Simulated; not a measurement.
# GeH$_{6}$S: geometry relaxation (part 1 of 2)

GeH$_{6}$S, computed with RKS PBE0-D4/def2-SVP.

The input holds or restrains some coordinates. It belongs to a series of runs on one base structure; here: pulled along the bonds that form and break, towards end B. Figures and captions count atoms from 1; the log counts them from 0 in places.

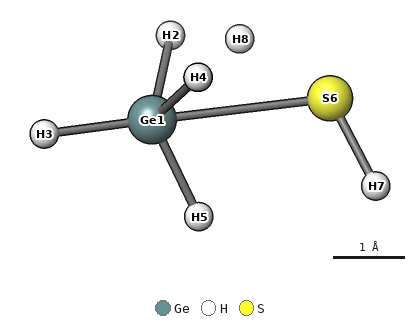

The starting structure (ball-and-stick view, seen at an oblique angle; atoms are numbered from 1 in the order of the input). Sticks mark near contacts. Bond lengths as drawn: Ge–H 1.55 to 1.90 Å, Ge–S 2.55 Å and H–S 1.40 Å.

**Results in brief**

```json
{"quantity": "outcome", "value": "converged under the restraints of the input"}
{"quantity": "total energy", "value": "−67429.2968 eV"}
{"quantity": "mean-field energy", "value": "−67429.1840 eV"}
{"quantity": "largest force (length of the vector) at the end, held atoms and coordinates included", "value": "1.757 eV/Å"}
{"quantity": "hardware", "value": "1 thread of Arm Neoverse V1, 24 GiB of memory available, shared host"}
{"quantity": "wall time", "value": "60 s"}
{"quantity": "peak memory", "value": "0.16 GiB"}
```

**Input file**
```yaml
crystal:
  periodic: [false, false, false]
  atoms:
    - { symbol: Ge, position_ang: [0.0, 0.0, 0.0] }
    - { symbol: H, position_ang: [0.0, 0.0, 1.9] }
    - { symbol: H, position_ang: [1.4616, 0.0, -0.5162] }
    - { symbol: H, position_ang: [-0.73, 1.2648, -0.5162] }
    - { symbol: H, position_ang: [-0.73, -1.2648, -0.5162] }
    - { symbol: S, position_ang: [-2.4199, 0.0, 0.8041] }
    - { symbol: H, position_ang: [-3.1755, -0.8728, 0.0121] }
    - { symbol: H, position_ang: [-0.9767, 0.0, 1.9513] }
basis:
  gaussian: { orbitals: def2-SVP }
hamiltonian:
  xc: pbe0
  dispersion: d4
relax:
  f_tol: 0.15
  max_steps: 25
  restrain:
    - { distance: [0, 5], at: 2.25, k: 30.0 }
    - { distance: [7, 1], at: 0.66, k: 30.0 }
    - { distance: [0, 1], at: 2.75, k: 30.0 }
    - { distance: [7, 5], at: 2.6, k: 30.0 }
output:
  orbitals: {}
```

Launched with:
```bash
dft run input.yaml --threads 1 --pin off --max-ram 2048MiB --backend cpu --events-out ev --progress --plain --runs-dir out
```

**What the program printed**
```
The last accepted step is kept in [file] (removed where the run ends without a failure and the disk answers)
Engine: dft, aarch64-unknown-linux-gnu
Functional definition: PBE0
  parameter a = 0.25
  parameter kappa = 0.804
  parameter beta = 0.06672455060314922
  exchange = (1 - a)*pbe_x(kappa = kappa, mu = beta*pi^2/3) + a*exact_x
  correlation = pbe_c(beta = beta)
851 factors; integrals over basis functions are off by at most 5.1e-4 eV
mean field evaluation 1: about -67424.0266 eV, gradient 2.2e1 eV
mean field evaluation 2: about -67419.1070 eV, gradient 4.3e1 eV
mean field evaluation 4: about -67425.2782 eV, gradient 1.5e0 eV
mean field evaluation 8: about -67425.2837 eV, gradient 7.0e-2 eV
mean field evaluation 16: about -67425.2837 eV, gradient 5.1e-5 eV
mean field -67425.28368059 eV, -2477.8334727631 hartree, gradient 5.1e-5 eV, S^2 0.000000; 0 other end points of the search recorded, 0 dependent functions left out
the calculation of the forces begins
reference -67425.28370490 eV, -2477.8334736565 hartree; 27, 27 occupied and 53, 53 virtual orbitals, 851 factors
relax step   1: F+E_penalty+E_count = -67425.40823926 eV  Δ(F+E_penalty+E_count) = +0.000e0 eV  max|allowed force component| = 2.201e0 eV/Å  E_restraint = 22.28669971 eV  max|allowed force component, restraints' pulls added| = 2.731e1 eV/Å  Δτ_max = 0.0000 Å  (26 SCF iters, accepted)
  distance Ge 0 - S 5 = 2.5500 Å
  distance H 7 - H 1 = 0.9780 Å
  distance Ge 0 - H 1 = 1.9000 Å
  distance H 7 - S 5 = 1.8436 Å
these checks for a lower state are left out or cut short: starts, cluster_reference, orbital_swaps, neighbouring_geometries, increment
851 factors; integrals over basis functions are off by at most 3.9e-4 eV
mean field -67425.70918111 eV, -2477.8491096185 hartree, gradient 5.4e-5 eV, S^2 0.000000; 0 other end points of the search recorded, 0 dependent functions left out
[... from here on the field's lines of each further geometry are left out, up to the last ...]
relax step   2: F+E_penalty+E_count = -67425.82227736 eV  Δ(F+E_penalty+E_count) = -4.140e-1 eV  max|allowed force component| = 1.448e0 eV/Å  E_restraint = 8.13936207 eV  max|allowed force component, restraints' pulls added| = 1.510e1 eV/Å  Δτ_max = 0.1944 Å  (35 SCF iters, accepted)
relax step   3: F+E_penalty+E_count = -67426.07608049 eV  Δ(F+E_penalty+E_count) = -2.538e-1 eV  max|allowed force component| = 4.063e0 eV/Å  E_restraint = 1.46003785 eV  max|allowed force component, restraints' pulls added| = 6.300e0 eV/Å  Δτ_max = 0.1945 Å  (35 SCF iters, accepted)
relax step   4: F+E_penalty+E_count = -67427.14419186 eV  Δ(F+E_penalty+E_count) = -1.068e0 eV  max|allowed force component| = 3.570e0 eV/Å  E_restraint = 0.09287279 eV  max|allowed force component, restraints' pulls added| = 2.825e0 eV/Å  Δτ_max = 0.1945 Å  (27 SCF iters, accepted)
relax step   5: F+E_penalty+E_count = -67427.92040551 eV  Δ(F+E_penalty+E_count) = -7.762e-1 eV  max|allowed force component| = 2.463e0 eV/Å  E_restraint = 0.05063089 eV  max|allowed force component, restraints' pulls added| = 1.033e0 eV/Å  Δτ_max = 0.1949 Å  (27 SCF iters, accepted)
relax step   6: F+E_penalty+E_count = -67428.48475657 eV  Δ(F+E_penalty+E_count) = -5.644e-1 eV  max|allowed force component| = 1.464e0 eV/Å  E_restraint = 0.07384100 eV  max|allowed force component, restraints' pulls added| = 8.942e-1 eV/Å  Δτ_max = 0.1950 Å  (27 SCF iters, accepted)
relax step   7: F+E_penalty+E_count = -67428.88703497 eV  Δ(F+E_penalty+E_count) = -4.023e-1 eV  max|allowed force component| = 1.076e0 eV/Å  E_restraint = 0.08746409 eV  max|allowed force component, restraints' pulls added| = 1.365e0 eV/Å  Δτ_max = 0.1952 Å  (26 SCF iters, accepted)
relax step   8: F+E_penalty+E_count = -67429.10904096 eV  Δ(F+E_penalty+E_count) = -2.220e-1 eV  max|allowed force component| = 1.220e0 eV/Å  E_restraint = 0.07820085 eV  max|allowed force component, restraints' pulls added| = 9.047e-1 eV/Å  Δτ_max = 0.1950 Å  (26 SCF iters, accepted)
relax step   9: F+E_penalty+E_count = -67429.15936772 eV  Δ(F+E_penalty+E_count) = -5.033e-2 eV  max|allowed force component| = 1.067e0 eV/Å  E_restraint = 0.08186996 eV  max|allowed force component, restraints' pulls added| = 8.409e-1 eV/Å  Δτ_max = 0.2000 Å  (27 SCF iters, accepted)
relax step  10: F+E_penalty+E_count = -67429.18775372 eV  Δ(F+E_penalty+E_count) = -2.839e-2 eV  max|allowed force component| = 1.304e0 eV/Å  E_restraint = 0.06242218 eV  max|allowed force component, restraints' pulls added| = 4.059e-1 eV/Å  Δτ_max = 0.1166 Å  (26 SCF iters, accepted)
relax step  11: F+E_penalty+E_count = -67429.14701617 eV  Δ(F+E_penalty+E_count) = +4.074e-2 eV  max|allowed force component| = 1.544e0 eV/Å  E_restraint = 0.06433363 eV  max|allowed force component, restraints' pulls added| = 1.222e0 eV/Å  Δτ_max = 0.1953 Å  (27 SCF iters, rejected (line search))
relax step  12: F+E_penalty+E_count = -67429.20621174 eV  Δ(F+E_penalty+E_count) = -1.846e-2 eV  max|allowed force component| = 1.377e0 eV/Å  E_restraint = 0.05536092 eV  max|allowed force component, restraints' pulls added| = 1.461e-1 eV/Å  Δτ_max = 0.0974 Å  (26 SCF iters, accepted)
relax step  13: F+E_penalty+E_count = -67429.22275668 eV  Δ(F+E_penalty+E_count) = -1.654e-2 eV  max|allowed force component| = 1.320e0 eV/Å  E_restraint = 0.05646734 eV  max|allowed force component, restraints' pulls added| = 3.165e-1 eV/Å  Δτ_max = 0.0990 Å  (27 SCF iters, accepted)
relax step  14: F+E_penalty+E_count = -67429.24952546 eV  Δ(F+E_penalty+E_count) = -2.677e-2 eV  max|allowed force component| = 1.302e0 eV/Å  E_restraint = 0.05618194 eV  max|allowed force component, restraints' pulls added| = 1.194e-1 eV/Å  Δτ_max = 0.1500 Å  (27 SCF iters, accepted)
relax step  15: F+E_penalty+E_count = -67429.27797290 eV  Δ(F+E_penalty+E_count) = -2.845e-2 eV  max|allowed force component| = 1.227e0 eV/Å  E_restraint = 0.07886732 eV  max|allowed force component, restraints' pulls added| = 7.003e-1 eV/Å  Δτ_max = 0.1955 Å  (25 SCF iters, accepted)
relax step  16: F+E_penalty+E_count = -67429.28385066 eV  Δ(F+E_penalty+E_count) = -5.878e-3 eV  max|allowed force component| = 1.272e0 eV/Å  E_restraint = 0.06417891 eV  max|allowed force component, restraints' pulls added| = 3.817e-1 eV/Å  Δτ_max = 0.0986 Å  (23 SCF iters, accepted)
relax step  17: F+E_penalty+E_count = -67429.29492228 eV  Δ(F+E_penalty+E_count) = -1.107e-2 eV  max|allowed force component| = 1.534e0 eV/Å  E_restraint = 0.05626391 eV  max|allowed force component, restraints' pulls added| = 1.453e-1 eV/Å  Δτ_max = 0.2000 Å  (26 SCF iters, accepted)
relax step  18: F+E_penalty+E_count = -67429.31739534 eV  Δ(F+E_penalty+E_count) = -2.247e-2 eV  max|allowed force component| = 1.198e0 eV/Å  E_restraint = 0.08470363 eV  max|allowed force component, restraints' pulls added| = 8.754e-1 eV/Å  Δτ_max = 0.1951 Å  (22 SCF iters, rejected (line search))
the calculation of the forces begins
reference -67429.18404284 eV, -2477.9768084317 hartree; 27, 27 occupied and 53, 53 virtual orbitals, 851 factors
relax step  19: F+E_penalty+E_count = -67429.29678140 eV  Δ(F+E_penalty+E_count) = -1.859e-3 eV  max|allowed force component| = 1.663e0 eV/Å  E_restraint = 0.05203520 eV  max|allowed force component, restraints' pulls added| = 1.256e-1 eV/Å  Δτ_max = 0.0948 Å  (22 SCF iters, accepted)
```

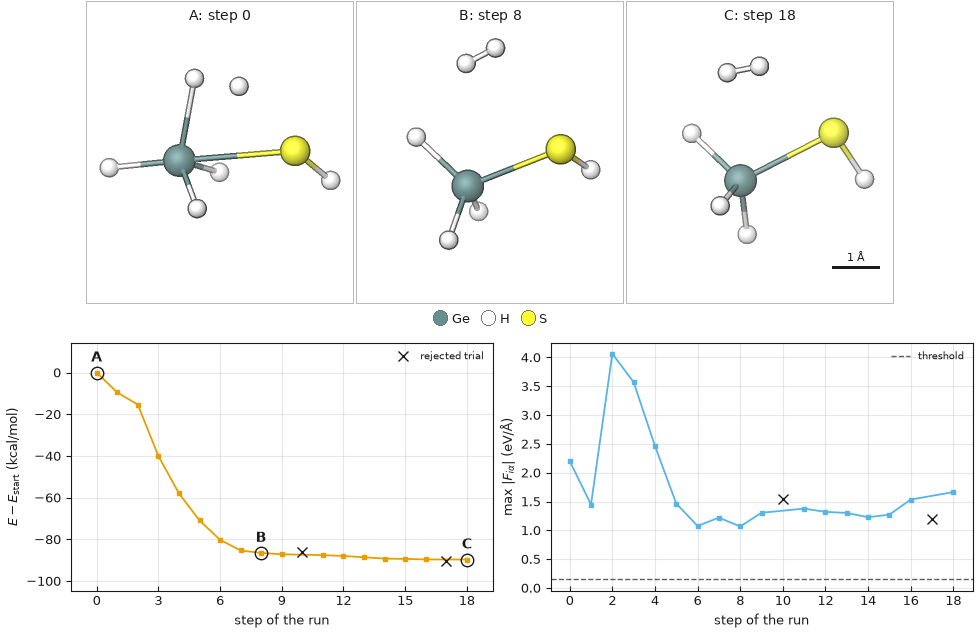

Frames of the restrained relaxation (ball-and-stick view, seen at a tilt) above the curves, on which the letters mark them (the first geometry is step 0 here and step 1 in the log).

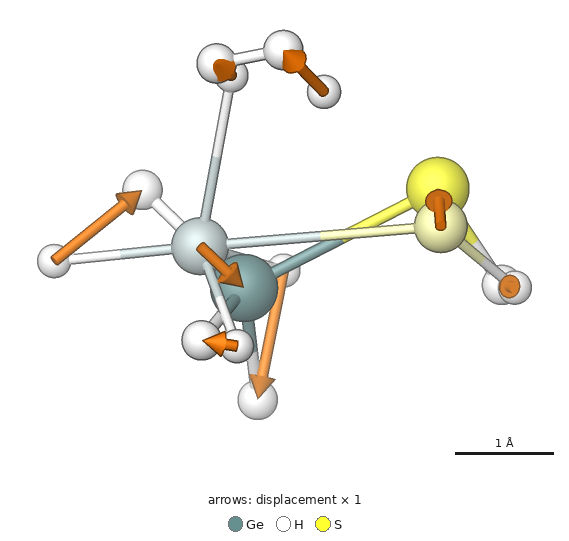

Start (faint) and end (solid) with the displacements as orange arrows, at true length (ball-and-stick view, seen at a tilt). The two geometries are laid on each other by the best rigid fit. The atom that moves furthest after the best rigid fit is H5 (1.36 Å). By element the largest moves are H 1.36 Å, S 0.73 Å, Ge 0.66 Å. Distances before and after: Ge1–H2 1.900 → 2.759 Å, Ge1–S6 2.550 → 2.245 Å, H2–H8 0.978 → 0.718 Å, S6–H7 1.400 → 1.351 Å. New bonds form: H2–H8 (0.98 → 0.72 Å). Among the angles that change: H3–Ge1–S6 178.9° → 109.0°, H4–Ge1–S6 70.0° → 110.7°, H5–Ge1–S6 70.0° → 107.6°. Over 18 geometry steps the energy falls by 89.7 kcal/mol. The largest force component goes from 2.2 to 1.7 eV/Å. The line search rejected the trial steps at points 10, 17 (counted from 0) and went back. (Atoms are counted from 1 in the order of the input.)

```
  distance Ge 0 - S 5 = 2.2453 Å
  distance H 7 - H 1 = 0.7177 Å
  distance Ge 0 - H 1 = 2.7592 Å
  distance H 7 - S 5 = 2.6055 Å
851 factors; integrals over basis functions are off by at most 4.2e-4 eV
mean field -67429.18401832 eV, -2477.9768075309 hartree, gradient 2.6e-5 eV, S^2 0.000000; 1 other end points of the search recorded, 0 dependent functions left out
the calculation of the forces begins
reference -67429.18404284 eV, -2477.9768084317 hartree; 27, 27 occupied and 53, 53 virtual orbitals, 851 factors
Total energy: -67429.29680591 eV, -2477.9809523982 hartree
Atom 0 at    -0.510558    -0.180408    -0.385776 Å, force    -0.091848    -0.077393    -0.045685 eV/Å
Atom 1 at     0.133537     0.584773     2.185715 Å, force     1.663135     0.011466    -0.565312 eV/Å
Atom 2 at     0.748028    -0.819489     0.222179 Å, force    -0.021322    -0.023031    -0.005140 eV/Å
Atom 3 at    -0.283360     1.334084    -0.538316 Å, force    -0.030509    -0.013938    -0.004258 eV/Å
Atom 4 at    -0.812586    -0.820955    -1.752564 Å, force    -0.014104     0.025730     0.007118 eV/Å
Atom 5 at    -2.261549    -0.590250     0.958613 Å, force     0.020071    -0.045871    -0.203791 eV/Å
Atom 6 at    -3.064106    -0.988413    -0.052670 Å, force     0.000346     0.003456     0.014082 eV/Å
Atom 7 at    -0.519905     0.607858     2.481718 Å, force    -1.525770     0.119580     0.802984 eV/Å
Dipole moment:     0.073362    -0.002148    -0.250863 e Å
```

**Trajectory as extended XYZ (Å, eV, eV/Å), 19 frames, from step=1 to step=19**
```
8
Properties=species:S:1:pos:R:3:forces:R:3 step=1 energy=-67425.40824
Ge    0.0000    0.0000    0.0000   -1.3792   0.0820  -1.2976
H     0.0000    0.0000    1.9000   -0.0011   0.1482  -0.4395
H     1.4616    0.0000   -0.5162    0.5732   0.0850   0.9286
H    -0.7300    1.2648   -0.5162    1.0990   0.1543  -0.2461
H    -0.7300   -1.2648   -0.5162    1.0823  -0.2253  -0.1107
S    -2.4199    0.0000    0.8041   -2.2009   0.5832   0.8951
H    -3.1755   -0.8728    0.0121    0.8104   0.1179   1.0641
H    -0.9767    0.0000    1.9513    0.0164  -0.9454  -0.7938
8
Properties=species:S:1:pos:R:3:forces:R:3 step=2 energy=-67425.82228
Ge   -0.0949    0.0010   -0.1594   -0.8702  -0.1828  -0.9589
H    -0.0271    0.0021    2.0925    0.6168   0.1325   0.3998
H     1.4608    0.0012   -0.5034   -0.2845  -0.0646   1.4478
H    -0.7259    1.2828   -0.5298    0.4420   1.1729  -0.9777
H    -0.7260   -1.2836   -0.5276    0.4820  -1.1541  -1.2031
S    -2.4666    0.0256    0.6880   -0.8611   0.6602   1.2885
H    -3.1804   -0.8889    0.0094    0.2596  -0.4044  -0.1427
H    -0.8104   -0.0129    2.0491    0.2153  -0.1597   0.1462
8
Properties=species:S:1:pos:R:3:forces:R:3 step=3 energy=-67426.07608
Ge   -0.2218   -0.0033   -0.2949    0.7196  -0.1030  -0.0791
H     0.0027    0.0027    2.2559    4.0633   0.1315   0.7028
H     1.4321   -0.0030   -0.4573   -1.1211  -0.1169   1.2434
H    -0.7276    1.3236   -0.5650    0.1870   1.7820  -1.2795
H    -0.7263   -1.3254   -0.5748    0.0523  -1.8384  -1.6625
S    -2.4768    0.0441    0.5759   -0.3841   1.4114   1.7336
H    -3.1775   -0.9031   -0.0100    0.0356  -1.1661  -0.4968
H    -0.6754   -0.0086    2.1891   -3.5525  -0.1005  -0.1620
```
